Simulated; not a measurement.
# Electron bands of As

A single layer of As with a hexagonal cell, 1.4 Å from its lowest to its highest nuclei, a = 3.529 Å in the plane. The plot shows bands calculated with the PBEsol functional (a plane-wave cutoff of 420 eV and 6 × 6 × 1 k-points). Dots are the computed points. Zero is the top of the valence band.

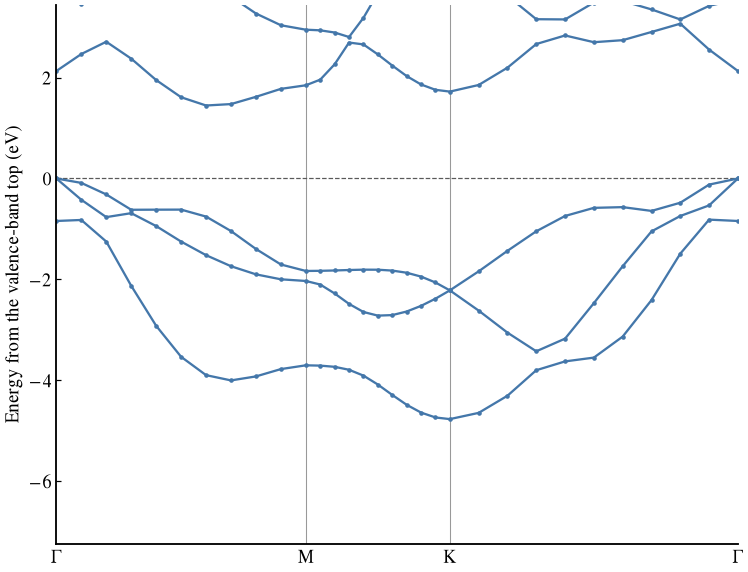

On the lines shown, the highest filled state is at Γ, the lowest empty one between M and Γ (about 40 % of the way from M). The gap between them is 1.45 eV and indirect; the smallest vertical gap is 2.13 eV, at Γ. The top valence bands (3 of them) reach down to −4.8 eV. PBEsol as a rule gives too small a gap, so the measured one is probably larger. Spin–orbit coupling isn't included.

| point | highest filled (eV) | lowest empty (eV) | difference (eV) |
| --- | --- | --- | --- |
| Γ | 0.00 | 2.13 | 2.13 |
| M | −1.83 | 1.85 | 3.68 |
| K | −2.22 | 1.72 | 3.94 |

Cost of the run (SCF and bands, PBEsol, As, 2 atoms, k-mesh 6×6×1, cutoff 420 eV): 1.8 s of wall time on 4 threads of Arm Neoverse V1, shared host.
